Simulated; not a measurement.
Geometry relaxation of Ni (part 1 of 2)

System: Ni (slab, 5 atoms in the cell).
Method: DFT, r2SCAN, all-electron LAPW, scalar-relativistic, spin-polarised.

It belongs to a series of runs on one base structure; here: atoms relaxed, LAPW. Figures and captions count atoms from 1; the log counts them from 0 in places.

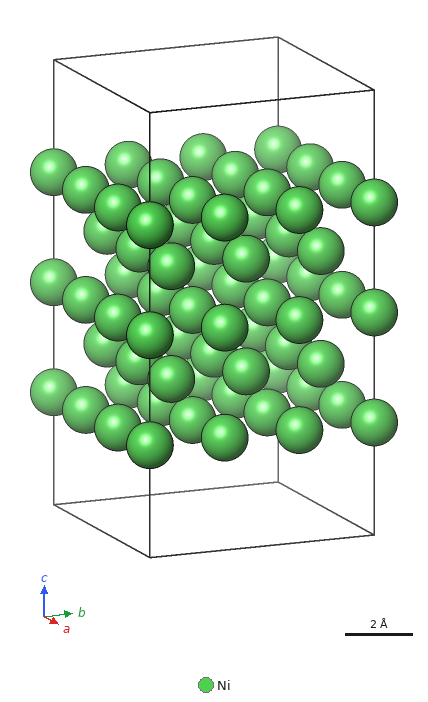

The structure as given in the input (spheres-only view of the 3 × 3 repeat of the cell, with the vacuum cut short, seen slightly off an axis).

Summary:

```json
{"quantity": "outcome", "value": "converged"}
{"quantity": "electrons in bands (core shells apart)", "value": "90"}
{"quantity": "free energy", "value": "−206946.5601 eV"}
{"quantity": "Fermi energy", "value": "4.174 eV"}
{"quantity": "net moment of the cell", "value": "3.77 μB"}
{"quantity": "integrated absolute moment", "value": "4.65 μB"}
{"quantity": "final volume", "value": "138.88 Å³"}
{"quantity": "largest force (length of the vector) at the end", "value": "0.001 eV/Å"}
{"quantity": "hardware", "value": "3 threads of Intel Xeon (Sapphire Rapids), 64 GiB of memory available, shared host"}
{"quantity": "wall time", "value": "5 min (CPU time 14 min)"}
{"quantity": "peak memory", "value": "1.5 GiB"}
```

The input:
```yaml
crystal:
  lattice:
    - [2.4596280553, 0.0, 0.0]
    - [0.0, 2.4596280553, 0.0]
    - [0.0, 0.0, 22.9569]
  atoms:
    - { symbol: Ni, position: [0.0, 0.0, 0.3508055604], spin: 1.0 }
    - { symbol: Ni, position: [0.5, 0.5, 0.4235470749], spin: 1.0 }
    - { symbol: Ni, position: [0.0, 0.0, 0.5000000002], spin: 1.0 }
    - { symbol: Ni, position: [0.5, 0.5, 0.5764529252], spin: 1.0 }
    - { symbol: Ni, position: [0.0, 0.0, 0.6491944393], spin: 1.0 }
magnetization:
  spin_polarized: true
kpoints:
  mp_grid: { grid: [13, 13, 1] }
scf:
  occupations: { method: fermi_dirac, width: 0.08 }
hamiltonian:
  xc: r2scan
  pseudopotentials: { kind: all_electron, lapw: { basis_error: 0.001 } }
output:
  forces: true
  stress: true
  eigenvalues: true
relax:
  f_tol: 0.01
  max_steps: 12
efield:
  axis: 3
  amplitude: 0
  dipole_correction: true
```

Launched with:
```bash
dft run input.yaml --threads 3 --pin off --max-ram 9216MiB --backend cpu --events-out ev --progress --plain --runs-dir out
```

The program's output:
```
The last accepted step is kept in [file] (removed where the run ends without a failure and the disk answers)
LAPW: plane waves up to 9.705 Å⁻¹, error target 1.0e-3 eV per atom; small_component_spin mean_spin; Ni in spheres of 1.169 Å, 18 of its electrons in bands, Dirac shells [] (how accurate: hamiltonian.pseudopotentials.lapw.basis_error, Limitations)
Engine: dft, x86_64-unknown-linux-gnu
Pseudopotentials: kind: all_electron
Pseudopotential: Ni, LAPW, valence charge 18, lapw/all_electron/scalar/gaussian/Ni, Koelling and Harmon's equation, gaussian nucleus
Functional definition: r2SCAN
  parameter k0 = 0.174
  parameter k1 = 0.065
  parameter a1 = 4.9479
  exchange = r2scan_x(k0 = k0, k1 = k1, a1 = a1)
  correlation = r2scan_c
Crystal: 5 atoms, lattice volume = 138.884 Å³
Basis set: ecut = 358.8343305006036 eV, 2163 PW (Γ), exchange–correlation at level 3
Bands: 57, of which v1, the nominal top of the filled ones, is band 45 counted from 1 (44 counted from 0)
Symmetry: 8 space group operations
k-points: 28 of 169
Non-local potential: Ni, projectors of the file, none
Initial density: superposition of atomic densities (neutral atoms: chi_scale 0, normalization atom)
Starting moments: Σ|m| = 5 μB on 5 of 5 sites
Initial wavefunctions: plane waves of lowest kinetic energy (no species holds an atomic orbital)
Functional: x = r2scan, c = r2scan; τ floored in thin density (d = 2e-4 eV/Å³)
iter 1 solved again at ethr=1.13e-2 eV; its pass at ethr=1.00e-1 eV (dr2=1.02e1 eV) is discarded
SCF iter   1: F=—  HF=-206947.248825 eV  |F-HF|=—  |Δ(HF+E_count)|=         —  Δρ=1.62e-2 (↑9.65e-3 ↓1.62e-2)  dr2=1.03e1  dr2_τ=2.75e-1  dr2_m=7.64e-2  M=3.877 μB ∫|m|=4.153 μB  β_m=1.00  ethr=1.13e-2  p=-0.000 e·Å  D=-1.84e-14 V/Å  ΔV_dip=0.00 eV  dr2_dipole=8.21e-16  V_vac-E_F(+/−)=9.21/9.21 eV  ⟨swp⟩=2.1  Hψ=21012  notcnv=0
Mixer restart at iter 1: flushing history
efield: sawtooth ramp at fractional position 0.9500 (placed from the atoms, in the widest stretch of the axis that holds none; the zero of the levels goes with the place), width 0.1000; the density the first Hamiltonian is built on has a dipole p = -0.000 e·Å; the dipole correction subtracts the counter field D = -2.69e-13 V/Å, which shifts the + side's vacuum level by +0.00 eV against the − side's; the planar-averaged density in the ramp window peaks in size at 1.1e-6 e/Å³
preconditioner: auto → LDOS  [metal: Δε(μ)=0.007 eV  Ē_g=9.076 eV  σ=0.080 eV  W_gap=0.02  n_scr=18 (ndim 8)  ℏωp=22.3 eV  f_vac=0.562  D(μ)=9.93/eV (n_scr^D=102)]
spin=Collinear: LDOS preconditioning applied to the charge; magnetization (m = ρ↑ − ρ↓) channel mixes plain (no charge-response kernel on spin).
SCF iter   2: F=—  HF=-206946.801835 eV  |F-HF|=—  |Δ(HF+E_count)|=   4.47e-1  Δρ=8.36e-3 (↑6.84e-3 ↓8.36e-3)  dr2=5.20e0  dr2_τ=1.36e-1  dr2_m=4.04e-3  M=3.653 μB ∫|m|=4.213 μB  β_m=0.60  ethr=1.13e-2  p=0.000 e·Å  D=8.72e-10 V/Å  ΔV_dip=-0.00 eV  dr2_dipole=2.74e-16  V_vac-E_F(+/−)=7.92/7.92 eV  ⟨swp⟩=2.2  Hψ=9585  notcnv=0  κ⁻¹=1.0e0(r=1)
iter 3 solved again at ethr=4.33e-4 eV; its pass at ethr=5.78e-3 eV (dr2=3.89e-1 eV) is discarded
SCF iter   3: F=—  HF=-206946.371720 eV  |F-HF|=—  |Δ(HF+E_count)|=   4.30e-1  Δρ=7.11e-3 (↑7.11e-3 ↓4.67e-3)  dr2=4.24e-1  dr2_τ=8.44e-2  dr2_m=2.97e-2  M=3.529 μB ∫|m|=4.433 μB  β_m=1.00  ethr=4.33e-4  p=-0.000 e·Å  D=-1.12e-9 V/Å  ΔV_dip=0.00 eV  dr2_dipole=4.32e-16  V_vac-E_F(+/−)=5.77/5.77 eV  ⟨swp⟩=2.0  Hψ=16534  notcnv=0  κ⁻¹=4.0e-2(r=2)
SCF iter   4: F=—  HF=-206946.474729 eV  |F-HF|=—  |Δ(HF+E_count)|=         —  Δρ=2.92e-3 (↑2.92e-3 ↓1.99e-3)  dr2=2.50e-1  dr2_τ=1.66e-2  dr2_m=1.33e-3  M=3.704 μB ∫|m|=4.500 μB  β_m=1.00  ethr=4.33e-4  p=0.000 e·Å  D=2.07e-9 V/Å  ΔV_dip=-0.00 eV  dr2_dipole=1.80e-16  V_vac-E_F(+/−)=5.58/5.58 eV  ⟨swp⟩=2.3  Hψ=9574  notcnv=0  κ⁻¹=4.0e-2(r=2)
the basis was enlarged: its passes take 8.3 MiB over the memory plan, 3 of 3 planned eigensolver slots
SCF iter   5: F=—  HF=-206946.506683 eV  |F-HF|=—  |Δ(HF+E_count)|=         —  Δρ=2.21e-3 (↑2.21e-3 ↓1.54e-3)  dr2=4.81e-2  dr2_τ=3.68e-2  dr2_m=2.18e-3  M=3.750 μB ∫|m|=4.580 μB  β_m=1.00  ethr=2.78e-4  p=-0.000 e·Å  D=-7.35e-10 V/Å  ΔV_dip=0.00 eV  dr2_dipole=1.03e-17  V_vac-E_F(+/−)=5.25/5.25 eV  ⟨swp⟩=2.1  Hψ=9550  notcnv=0  κ⁻¹=4.0e-2(r=2)
SCF iter   6: F=—  HF=-206946.526404 eV  |F-HF|=—  |Δ(HF+E_count)|=   1.97e-2  Δρ=1.18e-3 (↑1.18e-3 ↓9.69e-4)  dr2=2.80e-2  dr2_τ=1.74e-2  dr2_m=2.21e-4  M=3.758 μB ∫|m|=4.604 μB  β_m=1.00  ethr=5.34e-5  p=0.000 e·Å  D=6.08e-10 V/Å  ΔV_dip=-0.00 eV  dr2_dipole=7.31e-17  V_vac-E_F(+/−)=5.18/5.18 eV  ⟨swp⟩=2.1  Hψ=9412  notcnv=0  κ⁻¹=6.2e-3(r=3)
SCF iter   7: F=—  HF=-206946.549173 eV  |F-HF|=—  |Δ(HF+E_count)|=   2.28e-2  Δρ=5.85e-4 (↑5.85e-4 ↓5.26e-4)  dr2=1.92e-3  dr2_τ=6.57e-3  dr2_m=2.38e-5  M=3.766 μB ∫|m|=4.647 μB  β_m=1.00  ethr=3.11e-5  p=-0.000 e·Å  D=-1.16e-9 V/Å  ΔV_dip=0.00 eV  dr2_dipole=4.18e-16  V_vac-E_F(+/−)=4.99/4.99 eV  ⟨swp⟩=2.9  Hψ=9672  notcnv=0  κ⁻¹=3.9e-4(r=4)
SCF iter   8: F=—  HF=-206946.558875 eV  |F-HF|=—  |Δ(HF+E_count)|=   9.70e-3  Δρ=5.82e-4 (↑2.19e-4 ↓5.82e-4)  dr2=3.53e-3  dr2_τ=8.47e-4  dr2_m=1.09e-4  M=3.770 μB ∫|m|=4.653 μB  β_m=1.00  ethr=2.13e-6  p=0.000 e·Å  D=2.54e-9 V/Å  ΔV_dip=-0.00 eV  dr2_dipole=3.09e-16  V_vac-E_F(+/−)=4.97/4.97 eV  ⟨swp⟩=3.0  Hψ=10316  notcnv=0  κ⁻¹=1.2e-4(r=5)
SCF iter   9: F=—  HF=-206946.559002 eV  |F-HF|=—  |Δ(HF+E_count)|=   1.27e-4  Δρ=4.77e-4 (↑2.21e-4 ↓4.77e-4)  dr2=2.51e-3  dr2_τ=4.20e-4  dr2_m=5.00e-5  M=3.770 μB ∫|m|=4.654 μB  β_m=1.00  ethr=2.13e-6  p=0.000 e·Å  D=1.53e-9 V/Å  ΔV_dip=-0.00 eV  dr2_dipole=7.39e-17  V_vac-E_F(+/−)=4.95/4.95 eV  ⟨swp⟩=2.0  Hψ=9036  notcnv=0  κ⁻¹=5.2e-6(r=6)
SCF iter  10: F=—  HF=-206946.559498 eV  |F-HF|=—  |Δ(HF+E_count)|=   4.96e-4  Δρ=3.66e-4 (↑1.99e-4 ↓3.66e-4)  dr2=1.42e-3  dr2_τ=9.57e-5  dr2_m=1.57e-5  M=3.768 μB ∫|m|=4.652 μB  β_m=1.00  ethr=2.13e-6  p=0.000 e·Å  D=3.45e-9 V/Å  ΔV_dip=-0.00 eV  dr2_dipole=5.15e-16  V_vac-E_F(+/−)=4.94/4.94 eV  ⟨swp⟩=2.3  Hψ=9174  notcnv=0  κ⁻¹=1.4e-6(r=7)
SCF iter  11: F=—  HF=-206946.559626 eV  |F-HF|=—  |Δ(HF+E_count)|=   1.28e-4  Δρ=2.92e-4 (↑1.98e-4 ↓2.92e-4)  dr2=9.11e-4  dr2_τ=5.71e-5  dr2_m=4.91e-6  M=3.768 μB ∫|m|=4.654 μB  β_m=1.00  ethr=1.58e-6  p=0.000 e·Å  D=4.29e-10 V/Å  ΔV_dip=-0.00 eV  dr2_dipole=1.23e-17  V_vac-E_F(+/−)=4.93/4.93 eV  ⟨swp⟩=2.0  Hψ=9081  notcnv=0  κ⁻¹=1.3e-6(r=8)
SCF iter  12: F=—  HF=-206946.559892 eV  |F-HF|=—  |Δ(HF+E_count)|=   2.66e-4  Δρ=1.10e-4 (↑1.03e-4 ↓1.10e-4)  dr2=9.78e-5  dr2_τ=1.13e-4  dr2_m=1.33e-6  M=3.770 μB ∫|m|=4.660 μB  β_m=1.00  ethr=1.01e-6  p=0.000 e·Å  D=1.38e-8 V/Å  ΔV_dip=-0.00 eV  dr2_dipole=1.54e-14  V_vac-E_F(+/−)=4.96/4.96 eV  ⟨swp⟩=2.5  Hψ=9319  notcnv=0  κ⁻¹=6.0e-7(r=8)
SCF iter  13: F=—  HF=-206946.560083 eV  |F-HF|=—  |Δ(HF+E_count)|=   1.91e-4  Δρ=7.07e-5 (↑4.03e-5 ↓7.07e-5)  dr2=4.31e-5  dr2_τ=1.49e-5  dr2_m=2.12e-6  M=3.770 μB ∫|m|=4.657 μB  β_m=1.00  ethr=1.09e-7  p=0.000 e·Å  D=3.57e-8 V/Å  ΔV_dip=-0.00 eV  dr2_dipole=1.81e-15  V_vac-E_F(+/−)=4.97/4.97 eV  ⟨swp⟩=3.0  Hψ=9727  notcnv=0  κ⁻¹=1.3e-5(r=8)
SCF iter  14: F=—  HF=-206946.560098 eV  |F-HF|=—  |Δ(HF+E_count)|=   1.49e-5  Δρ=2.35e-5 (↑1.94e-5 ↓2.35e-5)  dr2=1.74e-6  dr2_τ=1.70e-6  dr2_m=5.13e-8  M=3.770 μB ∫|m|=4.656 μB  β_m=1.00  ethr=4.79e-8  p=0.000 e·Å  D=1.37e-8 V/Å  ΔV_dip=-0.00 eV  dr2_dipole=8.32e-15  V_vac-E_F(+/−)=4.98/4.98 eV  ⟨swp⟩=2.7  Hψ=9217  notcnv=0  κ⁻¹=2.5e-5(r=8)
SCF iter  15: F=—  HF=-206946.560124 eV  |F-HF|=—  |Δ(HF+E_count)|=   2.54e-5  Δρ=8.12e-6 (↑6.24e-6 ↓8.12e-6)  dr2=4.53e-7  dr2_τ=2.58e-7  dr2_m=6.67e-9  M=3.769 μB ∫|m|=4.655 μB  β_m=1.00  ethr=1.93e-9  p=-0.000 e·Å  D=-1.70e-9 V/Å  ΔV_dip=0.00 eV  dr2_dipole=3.02e-15  V_vac-E_F(+/−)=4.97/4.97 eV  ⟨swp⟩=3.0  Hψ=10481  notcnv=0  κ⁻¹=5.3e-5(r=8)
SCF iter  16: F=—  HF=-206946.560126 eV  |F-HF|=—  |Δ(HF+E_count)|=   2.32e-6  Δρ=6.49e-6 (↑4.80e-6 ↓6.49e-6)  dr2=2.25e-7  dr2_τ=1.23e-7  dr2_m=4.19e-9  M=3.769 μB ∫|m|=4.655 μB  β_m=1.00  ethr=5.03e-10  p=-0.000 e·Å  D=-2.12e-9 V/Å  ΔV_dip=0.00 eV  dr2_dipole=6.62e-16  V_vac-E_F(+/−)=4.97/4.97 eV  ⟨swp⟩=2.8  Hψ=9229  notcnv=0  κ⁻¹=5.6e-5(r=8)
SCF iter  17: F=—  HF=-206946.560128 eV  |F-HF|=—  |Δ(HF+E_count)|=   2.21e-6  Δρ=3.78e-6 (↑3.53e-6 ↓3.78e-6)  dr2=1.49e-7  dr2_τ=1.07e-8  dr2_m=6.51e-10  M=3.769 μB ∫|m|=4.655 μB  β_m=1.00  ethr=2.50e-10  p=-0.000 e·Å  D=-3.45e-9 V/Å  ΔV_dip=0.00 eV  dr2_dipole=1.12e-15  V_vac-E_F(+/−)=4.97/4.97 eV  ⟨swp⟩=3.0  Hψ=9510  notcnv=0  κ⁻¹=8.5e-6(r=8)
SCF iter  18: F=—  HF=-206946.560129 eV  |F-HF|=—  |Δ(HF+E_count)|=   6.06e-7  Δρ=1.39e-5 (↑2.93e-6 ↓1.39e-5)  dr2=2.69e-6  dr2_τ=5.60e-7  dr2_m=4.15e-8  M=3.769 μB ∫|m|=4.654 μB  β_m=1.00  ethr=1.65e-10  p=-0.000 e·Å  D=-4.47e-9 V/Å  ΔV_dip=0.00 eV  dr2_dipole=7.18e-15  V_vac-E_F(+/−)=4.97/4.97 eV  ⟨swp⟩=3.0  Hψ=9631  notcnv=0  κ⁻¹=1.7e-5(r=8)
SCF iter  19: F=-206946.560127 eV  HF=-206946.560129 eV  |F-HF|=2.25e-6  |Δ(HF+E_count)|=   7.39e-8  Δρ=1.01e-5 (↑2.67e-6 ↓1.01e-5)  dr2=1.46e-6  dr2_τ=2.62e-7  dr2_m=1.96e-8  M=3.769 μB ∫|m|=4.655 μB  ethr=1.65e-10  p=-0.000 e·Å  D=-2.97e-9 V/Å  ΔV_dip=0.00 eV  dr2_dipole=3.37e-18  V_vac-E_F(+/−)=4.97/4.97 eV  ⟨swp⟩=2.3  Hψ=9057  notcnv=0
SCF 1 converged in 19 iterations: F = -206946.560127 eV  dr2 = 1.46e-6
relax step   1: F+E_penalty+E_count = -206946.56012659 eV  Δ(F+E_penalty+E_count) = +0.000e0 eV  max|allowed force component| = 6.229e-4 eV/Å  Δτ_max = 0.0000 Å  (19 SCF iters, dr2 threshold 2.50e-6 eV, accepted)
Initial density: handed on by an earlier stage of this run
Starting moments: Σ|m| = 5 μB on 5 of 5 sites; this step starts from the density that it was given
Initial wavefunctions: those handed on with the density
iter 1 solved again at ethr=2.94e-11 eV; its pass at ethr=1.00e-1 eV (dr2=2.65e-8 eV) is discarded
```
